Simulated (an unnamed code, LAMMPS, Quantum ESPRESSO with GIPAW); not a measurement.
# NMR parameters of a model of silicon aluminium oxynitride glass, Si9Al2MgO10N8, part 2 of 3

LAMMPS, the unnamed code and Quantum ESPRESSO with GIPAW; PBE.

So far: Making the glass; Relaxation by DFT.

## 2. Relaxation by DFT (continued)

Level of this step: DFT, PBE, plane waves, PAW, scalar-relativistic, relaxation; PAW set soft_1 (unnamed code).

The steps of the relaxation:

| step | energy less that of the first step (eV) | largest force component (eV/Å) | pressure (GPa) | volume (Å³) |
| --- | --- | --- | --- | --- |
| 1 | 0.0000 | 1.7133 | 2.86 | 337.10 |
| 2 | -0.9247 | 1.0816 | 1.38 | 338.75 |
| 3 | -1.2836 | 0.4799 | -0.17 | 339.99 |
| 4 | -1.3303 | 0.3520 | -0.12 | 338.68 |
| 5 | -1.3818 | 0.1327 | -0.08 | 338.27 |
| 6 | -1.3919 | 0.0458 | -0.06 | 338.14 |
| 7 | -1.3931 | 0.0216 | 0.04 | 337.92 |
| 8* | -1.4150 | 0.0215 | 0.13 | 337.92 |

Relaxation steps marked * repeat the geometry before them on a plane-wave basis chosen anew for their cell, so energy and pressure can jump there.

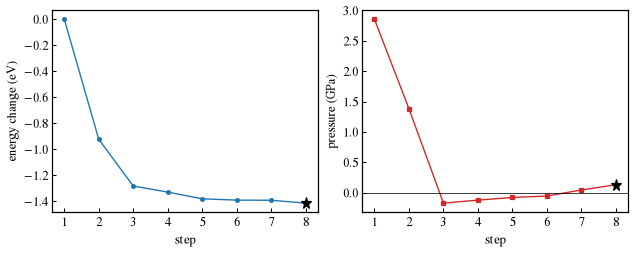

Energy and pressure along the relaxation. Stars mark steps on a basis chosen anew.

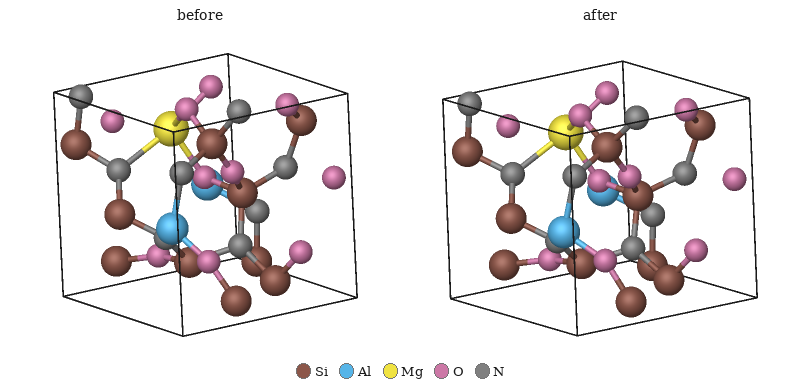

The structure before and after the relaxation, drawn at the same scale. Bonds to atoms that aren't drawn are left out.

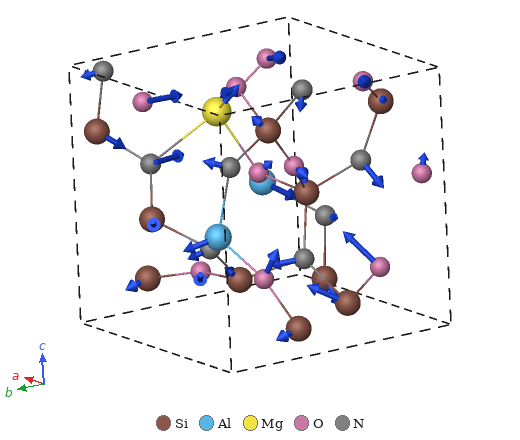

Displacements in the relaxation, exaggerated, measured against the changing cell; the longest in the cell stands for 0.16 Å. Bonds to atoms that aren't drawn are left out. Some periodic images of atoms are drawn too.

| cell as run | before | after | change |
| --- | --- | --- | --- |
| a (Å) | 6.960 | 7.062 | +1.5 % |
| b (Å) | 6.960 | 7.038 | +1.1 % |
| c (Å) | 6.960 | 6.813 | -2.1 % |
| α (°) | 90.00 | 90.20 | +0.2 % |
| β (°) | 90.00 | 91.24 | +1.4 % |
| γ (°) | 90.00 | 86.46 | -3.9 % |
| volume (Å³/atom) | 11.24 | 11.26 | +0.2 % |

The atoms that moved most (Å, as changes of fractional coordinates times the final cell):

| atom | dx | dy | dz | length |
| --- | --- | --- | --- | --- |
| N24 | 0.057 | -0.154 | -0.011 | 0.165 |
| O19 | -0.151 | 0.046 | 0.042 | 0.163 |
| O13 | 0.021 | -0.150 | -0.011 | 0.152 |
| O16 | 0.080 | 0.065 | 0.100 | 0.144 |
| Si3 | 0.056 | 0.086 | 0.052 | 0.115 |
| N29 | -0.087 | -0.011 | -0.062 | 0.107 |
| Al11 | -0.028 | -0.084 | -0.054 | 0.104 |
| O14 | -0.041 | -0.021 | 0.087 | 0.098 |

The relaxed structure:

```xyz
30
Lattice="7.0580 0.2175 -0.0747 0.2175 7.0351 -0.0112 -0.0747 -0.0112 6.8128" Properties=species:S:1:pos:R:3 pbc="T T T"
Si    2.2314    4.1665    5.4803
Si    5.3109    0.5263    0.1542
Si    1.6839    2.3312    0.7103
Si    7.1768    5.1320    0.6836
Si    2.6413    0.1692    5.3956
Si    3.4539    2.2118    3.2209
Si    7.0621    6.4605    4.8231
Si    4.1209    4.1134    1.1301
Si    4.8572    6.3279    2.9501
Al    2.1836    6.0596    2.9580
Al    6.3574    1.6299    2.7329
Mg    5.4334    3.6213    5.2564
O     4.0906    6.7914    6.3356
O     0.8642    5.3585    2.1090
O     3.6783    4.1941    6.2858
O     0.6570    1.8874    1.8440
O     5.0421    2.6529    3.5013
O     5.7777    4.2607    0.9850
O     5.3983    1.9461    6.2917
O     2.5041    3.1435    4.2356
O     1.8133    1.2464    6.2902
O     0.1083    0.6044    4.1351
N     3.6780    5.3323    2.2187
N     5.8173    5.5454    4.1202
N     1.0302    3.7440    6.6418
N     1.8417    5.7543    4.8674
N     6.7755    6.4770    6.5089
N     5.2896    0.4265    1.8723
N     3.1571    0.5210    3.7184
N     3.1839    2.6846    1.5701
```

## 3. Field gradients

Nuclei with spin above ½ feel the field gradient, which sets the width and offset of their lines. It is a ground-state property, so one SCF run gives it.

This step: DFT, PBE, plane waves, PAW, scalar-relativistic, field gradients; PAW set soft_1, on the relaxed atoms.

File input.yaml:

```yaml
crystal:
  lattice:
    - [7.05802198, 0.21754042, -0.07469651]
    - [0.21754042, 7.03510901, -0.0111679]
    - [-0.07469651, -0.0111679, 6.8127918]
  atoms:
    - { symbol: Si, position: [0.3067068, 0.58403902, 0.80873909] }
    - { symbol: Si, position: [0.75119897, 0.05163158, 0.03095824] }
    - { symbol: Si, position: [0.22971934, 0.32443377, 0.107315] }
    - { symbol: Si, position: [0.99647336, 0.69885523, 0.11241279] }
    - { symbol: Si, position: [0.38224284, 0.01349318, 0.79619038] }
    - { symbol: Si, position: [0.4851668, 0.30015683, 0.47857689] }
    - { symbol: Si, position: [0.98079088, 0.88914206, 0.72015181] }
    - { symbol: Si, position: [0.56820657, 0.56740739, 0.17304478] }
    - { symbol: Si, position: [0.6657423, 0.87958822, 0.44177106] }
    - { symbol: Al, position: [0.28772414, 0.8531329, 0.43873281] }
    - { symbol: Al, position: [0.89878962, 0.20454757, 0.4113304] }
    - { symbol: Mg, position: [0.762906, 0.49239497, 0.78072539] }
    - { symbol: O, position: [0.5602271, 0.94952651, 0.93765789] }
    - { symbol: O, position: [0.10234935, 0.75901676, 0.31192616] }
    - { symbol: O, position: [0.5130611, 0.58178039, 0.92922309] }
    - { symbol: O, position: [0.08776079, 0.26600245, 0.27206885] }
    - { symbol: O, position: [0.70893121, 0.35600494, 0.52228169] }
    - { symbol: O, position: [0.8023211, 0.58107444, 0.15432792] }
    - { symbol: O, position: [0.7668662, 0.2543945, 0.93234319] }
    - { symbol: O, position: [0.34794725, 0.43706574, 0.62625039] }
    - { symbol: O, position: [0.26146388, 0.17055975, 0.92644509] }
    - { symbol: O, position: [0.01911493, 0.08628635, 0.60731206] }
    - { symbol: "N", position: [0.50172137, 0.74297107, 0.33238224] }
    - { symbol: "N", position: [0.80716253, 0.76426259, 0.61486991] }
    - { symbol: "N", position: [0.13999356, 0.52940914, 0.97730066] }
    - { symbol: "N", position: [0.2435229, 0.81154769, 0.71844667] }
    - { symbol: "N", position: [0.94268612, 0.89305002, 0.96719686] }
    - { symbol: "N", position: [0.75127793, 0.03783901, 0.28311445] }
    - { symbol: "N", position: [0.45125116, 0.06098212, 0.55083756] }
    - { symbol: "N", position: [0.4422539, 0.36830278, 0.23591969] }
  symmetry: { detect: false }
kpoints:
  mp_grid: { grid: [2, 2, 2] }
scf:
  occupations: { method: fixed }
hamiltonian:
  xc: pbe
  pseudopotentials: { kind: paw, frozen_core: stored, paw: { folder: soft_1 } }
output:
  forces: true
  stress: true
  efg:
    quadrupole_moments_barn: { Al: 0.1466, Mg: 0.1994, O: -0.02558, "N": 0.02044 }
  write_density: true
  write_potential: true
  elf: true
  volumetric_format: npy
```

Run with:

```
$ dft run input.yaml --threads 4 --pin off --max-ram 14336MiB --backend cpu --events-out ev --progress --plain --runs-dir out
```

Numbers of over 12 decimals in the logs are rounded to 6 here.

Log:

```text
[... set-up, SCF cycles and energies left out ...]
--- PAW observables at the nuclei: V_zz in 10²¹ V/m², potentials from the cell's mean, atoms counted from 1 ---
  atom   1  Si V_zz =    +2.483809   η = 0.6030   by run symmetry: not_imposed
            electrostatic potential = -1356.873960 V   contact ρ = none
  atom   2  Si V_zz =    -3.565996   η = 0.6975   by run symmetry: not_imposed
            electrostatic potential = -1358.412919 V   contact ρ = none
  atom   3  Si V_zz =    +1.585968   η = 0.9274   by run symmetry: not_imposed
            electrostatic potential = -1357.268576 V   contact ρ = none
  atom   4  Si V_zz =    +2.577231   η = 0.9435   by run symmetry: not_imposed
            electrostatic potential = -1357.360897 V   contact ρ = none
  atom   5  Si V_zz =    -2.555696   η = 0.8981   by run symmetry: not_imposed
            electrostatic potential = -1356.709623 V   contact ρ = none
  atom   6  Si V_zz =    -2.861136   η = 0.6812   by run symmetry: not_imposed
            electrostatic potential = -1356.760252 V   contact ρ = none
  atom   7  Si V_zz =    +6.027365   η = 0.1295   by run symmetry: not_imposed
            electrostatic potential = -1358.076412 V   contact ρ = none
  atom   8  Si V_zz =    +4.700342   η = 0.4221   by run symmetry: not_imposed
            electrostatic potential = -1356.893864 V   contact ρ = none
  atom   9  Si V_zz =    +7.291833   η = 0.3002   by run symmetry: not_imposed
            electrostatic potential = -1358.176534 V   contact ρ = none
  atom  10  Al V_zz =    +4.680937   η = 0.2765   by run symmetry: not_imposed   C_q = +16.5929 MHz
            electrostatic potential = -1227.885648 V   contact ρ = none
  atom  11  Al V_zz =    +2.100195   η = 0.8108   by run symmetry: not_imposed   C_q = +7.4447 MHz
            electrostatic potential = -1228.865021 V   contact ρ = none
  atom  12  Mg V_zz =    -3.216572   η = 0.8456   by run symmetry: not_imposed   C_q = -15.5086 MHz
            electrostatic potential = -1101.973391 V   contact ρ = none
  atom  13  O  V_zz =    +9.875160   η = 0.3575   by run symmetry: not_imposed   C_q = -6.1080 MHz
            electrostatic potential = -622.059798 V   contact ρ = none
  atom  14  O  V_zz =    +8.547579   η = 0.2444   by run symmetry: not_imposed   C_q = -5.2869 MHz
            electrostatic potential = -622.282697 V   contact ρ = none
  atom  15  O  V_zz =    +8.371881   η = 0.8487   by run symmetry: not_imposed   C_q = -5.1782 MHz
            electrostatic potential = -621.031539 V   contact ρ = none
  atom  16  O  V_zz =    +7.961082   η = 0.2950   by run symmetry: not_imposed   C_q = -4.9241 MHz
            electrostatic potential = -622.169592 V   contact ρ = none
  atom  17  O  V_zz =    +7.182248   η = 0.6676   by run symmetry: not_imposed   C_q = -4.4424 MHz
            electrostatic potential = -621.623789 V   contact ρ = none
  atom  18  O  V_zz =   +11.123591   η = 0.1000   by run symmetry: not_imposed   C_q = -6.8802 MHz
            electrostatic potential = -621.407591 V   contact ρ = none
  atom  19  O  V_zz =    +6.694065   η = 0.0853   by run symmetry: not_imposed   C_q = -4.1404 MHz
            electrostatic potential = -623.568749 V   contact ρ = none
  atom  20  O  V_zz =   +10.925344   η = 0.1614   by run symmetry: not_imposed   C_q = -6.7576 MHz
            electrostatic potential = -621.176078 V   contact ρ = none
  atom  21  O  V_zz =   +11.186352   η = 0.2971   by run symmetry: not_imposed   C_q = -6.9190 MHz
            electrostatic potential = -621.468070 V   contact ρ = none
  atom  22  O  V_zz =    +5.960120   η = 0.2460   by run symmetry: not_imposed   C_q = -3.6865 MHz
            electrostatic potential = -622.348839 V   contact ρ = none
  atom  23  N  V_zz =    +3.221757   η = 0.9694   by run symmetry: not_imposed   C_q = +1.5923 MHz
            electrostatic potential = -514.818850 V   contact ρ = none
  atom  24  N  V_zz =    -4.204108   η = 0.8562   by run symmetry: not_imposed   C_q = -2.0778 MHz
            electrostatic potential = -515.037248 V   contact ρ = none
  atom  25  N  V_zz =    -4.126654   η = 0.3037   by run symmetry: not_imposed   C_q = -2.0395 MHz
            electrostatic potential = -513.658966 V   contact ρ = none
  atom  26  N  V_zz =    -2.750793   η = 0.5925   by run symmetry: not_imposed   C_q = -1.3595 MHz
            electrostatic potential = -513.075617 V   contact ρ = none
  atom  27  N  V_zz =    -4.911973   η = 0.3222   by run symmetry: not_imposed   C_q = -2.4277 MHz
            electrostatic potential = -514.745662 V   contact ρ = none
  atom  28  N  V_zz =    +4.034070   η = 0.9472   by run symmetry: not_imposed   C_q = +1.9938 MHz
            electrostatic potential = -515.077660 V   contact ρ = none
  atom  29  N  V_zz =    -2.350267   η = 0.3349   by run symmetry: not_imposed   C_q = -1.1616 MHz
            electrostatic potential = -513.261753 V   contact ρ = none
  atom  30  N  V_zz =    -5.840843   η = 0.0522   by run symmetry: not_imposed   C_q = -2.8868 MHz
            electrostatic potential = -513.982213 V   contact ρ = none
--- Band table (eV; the first three rows and the last of 8) ---
[...]
```

Run time: 8.8 s. Hardware: 4 threads of Arm Neoverse V1, shared host; peak memory 1.1 GiB; 34 s of CPU time.

The largest coupling is 16.6 MHz, on Al10 (Al[4]).

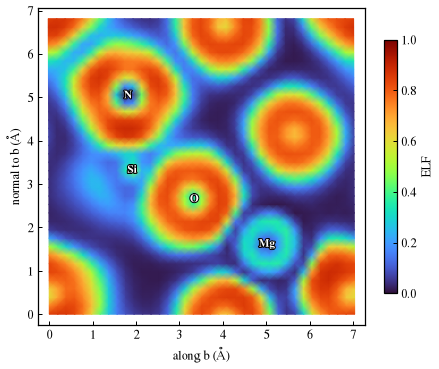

ELF in the bc plane at fractional x = 0.751, with atoms of Si and Mg and O and N within 0.2 Å of it. It is the smooth field of the valence electrons, not physical close to the nuclei. The map starts off the cell's origin, so that atoms lie inside it.

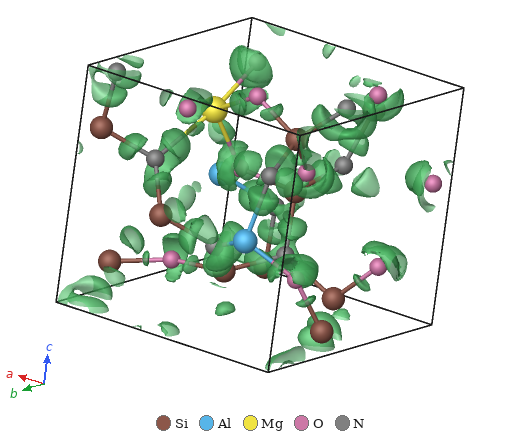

Surface of ELF = 0.83. Bonds to atoms that aren't drawn are left out.

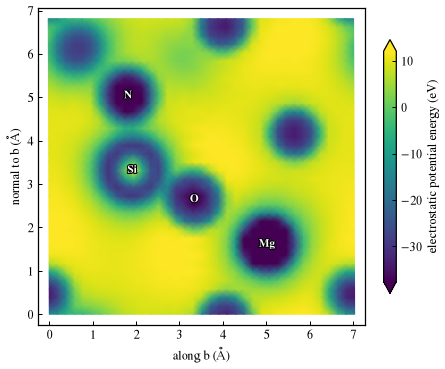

Electrostatic potential energy in the bc plane at fractional x = 0.751, with atoms of Si and Mg and O and N within 0.2 Å of it. With pseudopotentials it is smooth inside the atoms' cores, unlike the true potential. The map starts off the cell's origin, so that atoms lie inside it.

## 4. Ground state in pw.x

gipaw.x reads the ground state of pw.x, so the SCF is repeated there with files that carry the core reconstruction and a tight threshold.

A patched development version of Quantum ESPRESSO. The PAW files were made with ld1.x from the pslibrary 1.0.0 recipes, with GIPAW reconstruction switched on.

File scf.in:

```
&control
  calculation = 'scf'
  prefix = 'x'
  outdir = './tmp/'
  pseudo_dir = './'
/
&system
  ibrav = 0
  nat = 30
  ntyp = 5
  ecutwfc = 60
  ecutrho = 390
  nbnd = 76
  nosym = .true.
/
&electrons
  conv_thr = 1.0d-09
  mixing_beta = 0.7
  electron_maxstep = 100
/
ATOMIC_SPECIES
  Si 28.085 Si.pbe-n-kjpaw_psl.1.0.0-gipaw.UPF
  Al 26.982 Al.pbe-n-kjpaw_psl.1.0.0-gipaw.UPF
  Mg 24.305 Mg.pbe-spnl-kjpaw_psl.1.0.0-gipaw.UPF
  O 15.999 O.pbe-n-kjpaw_psl.1.0.0-gipaw.UPF
  N 14.007 N.pbe-n-kjpaw_psl.1.0.0-gipaw.UPF
CELL_PARAMETERS angstrom
  7.05802198 0.21754042 -0.07469651
  0.21754042 7.03510901 -0.01116790
  -0.07469651 -0.01116790 6.81279180
ATOMIC_POSITIONS crystal
  Si 0.30670680 0.58403902 0.80873909
  Si 0.75119897 0.05163158 0.03095824
  Si 0.22971934 0.32443377 0.10731500
  Si 0.99647336 0.69885523 0.11241279
  Si 0.38224284 0.01349318 0.79619038
  Si 0.48516680 0.30015683 0.47857689
  Si 0.98079088 0.88914206 0.72015181
  Si 0.56820657 0.56740739 0.17304478
  Si 0.66574230 0.87958822 0.44177106
  Al 0.28772414 0.85313290 0.43873281
  Al 0.89878962 0.20454757 0.41133040
  Mg 0.76290600 0.49239497 0.78072539
  O 0.56022710 0.94952651 0.93765789
  O 0.10234935 0.75901676 0.31192616
  O 0.51306110 0.58178039 0.92922309
  O 0.08776079 0.26600245 0.27206885
  O 0.70893121 0.35600494 0.52228169
  O 0.80232110 0.58107444 0.15432792
  O 0.76686620 0.25439450 0.93234319
  O 0.34794725 0.43706574 0.62625039
  O 0.26146388 0.17055975 0.92644509
  O 0.01911493 0.08628635 0.60731206
  N 0.50172137 0.74297107 0.33238224
  N 0.80716253 0.76426259 0.61486991
  N 0.13999356 0.52940914 0.97730066
  N 0.24352290 0.81154769 0.71844667
  N 0.94268612 0.89305002 0.96719686
  N 0.75127793 0.03783901 0.28311445
  N 0.45125116 0.06098212 0.55083756
  N 0.44225390 0.36830278 0.23591969
K_POINTS automatic
  2 2 2 1 1 1
```

Run with:

```
$ mpirun -np 4 pw.x -nk 2 -in scf.in > scf.out
```

Log:

```text
bravais-lattice index     =            0
     lattice parameter (alat)  =      13.3448  a.u.
     unit-cell volume          =    2280.3963 (a.u.)^3
     number of atoms/cell      =           30
     number of atomic types    =            5
     number of electrons       =       152.00
     number of Kohn-Sham states=           76
     kinetic-energy cutoff     =      60.0000  Ry
     charge density cutoff     =     390.0000  Ry
     scf convergence threshold =      1.0E-09
     mixing beta               =       0.7000
     number of iterations used =            8  plain     mixing
     Exchange-correlation= SLA-PW-PBX-PBC
                           (   1   4   3   4   0   0   0)
[...]
Si                4.00    28.08500     Si( 1.00)
     Al                3.00    26.98200     Al( 1.00)
     Mg               10.00    24.30500     Mg( 1.00)
     O                 6.00    15.99900     O ( 1.00)
     N                 5.00    14.00700     N ( 1.00)

     No symmetry found
[...]
number of k points=     4
[...]
Dense  grid:   296557 G-vectors     FFT dimensions: (  90,  90,  81)

     Smooth grid:   143137 G-vectors     FFT dimensions: (  72,  72,  64)

     Check: negative core charge=   -0.000004

     Initial potential from superposition of free atoms

     starting charge     151.9894, renormalised to     152.0000
     Starting wfcs are  121 randomized atomic wfcs

     Self-consistent Calculation

     iteration #  1     ecut=    60.00 Ry     beta= 0.70
     Davidson diagonalization with overlap
     ethr =  1.00E-02,  avg # of iterations =  2.0

     total energy              =   -1280.50277496 Ry
     estimated scf accuracy    <       9.86618578 Ry

     iteration #  2     ecut=    60.00 Ry     beta= 0.70
     Davidson diagonalization with overlap
     ethr =  6.49E-03,  avg # of iterations =  7.0

     total energy              =   -1284.42719946 Ry
     estimated scf accuracy    <       4.74105026 Ry

     iteration #  3     ecut=    60.00 Ry     beta= 0.70
     Davidson diagonalization with overlap
     ethr =  3.12E-03,  avg # of iterations =  3.2

     total energy              =   -1285.53839876 Ry
     estimated scf accuracy    <       0.58514878 Ry

     iteration #  4     ecut=    60.00 Ry     beta= 0.70
     Davidson diagonalization with overlap
     ethr =  3.85E-04,  avg # of iterations =  5.8

     total energy              =   -1285.93053460 Ry
     estimated scf accuracy    <       0.46889394 Ry

     iteration #  5     ecut=    60.00 Ry     beta= 0.70
     Davidson diagonalization with overlap
     ethr =  3.08E-04,  avg # of iterations =  2.5

     total energy              =   -1285.79710499 Ry
     estimated scf accuracy    <       0.24294958 Ry

     iteration #  6     ecut=    60.00 Ry     beta= 0.70
     Davidson diagonalization with overlap
     ethr =  1.60E-04,  avg # of iterations = 10.5

     total energy              =   -1285.82690082 Ry
     estimated scf accuracy    <       0.76182121 Ry

[...]
total energy              =   -1285.94871076 Ry
[...]
iteration # 24     ecut=    60.00 Ry     beta= 0.70
     Davidson diagonalization with overlap
     ethr =  2.40E-11,  avg # of iterations =  2.0

     total energy              =   -1285.94871075 Ry
     estimated scf accuracy    <       0.00000001 Ry

     iteration # 25     ecut=    60.00 Ry     beta= 0.70
     Davidson diagonalization with overlap
     ethr =  8.90E-12,  avg # of iterations =  6.5

     total energy              =   -1285.94871076 Ry
     estimated scf accuracy    <          2.4E-09 Ry

     iteration # 26     ecut=    60.00 Ry     beta= 0.70
     Davidson diagonalization with overlap
     ethr =  1.59E-12,  avg # of iterations =  8.8

     End of self-consistent calculation
     [one-electron energies left out]

!    total energy              =   -1285.94871076 Ry
     total all-electron energy =     -8976.476535 Ry
     estimated scf accuracy    <          2.9E-10 Ry

     The total energy is the sum of the following terms:
     one-electron contribution =    -271.94545117 Ry
     hartree contribution      =     225.44285657 Ry
     xc contribution           =    -202.38828075 Ry
     ewald contribution        =    -473.15443085 Ry
     one-center paw contrib.   =    -563.90340456 Ry

     convergence has been achieved in  26 iterations
[...]
JOB DONE.
```

(Part 2 of 3 ends here.)

[Banner, clock, file and message-heading lines were taken out of the pw.x and gipaw.x logs.]

[Logs are printed without paths, hosts, clocks, repeated set-up lines and the standing remarks that a program may print on its own settings, such as how far it seeks lower states.]

[Hosts, paths, dates, database ids (printed as entryN), source tags and the programs' standing remarks are cut or masked in the printed files.]

[Where a shifted k mesh is named, it is that of the shielding runs; field gradients and relaxations by the unnamed code can have run on the unshifted mesh.]

[This study's Quantum ESPRESSO runs used a patched development version (8.0dev).]
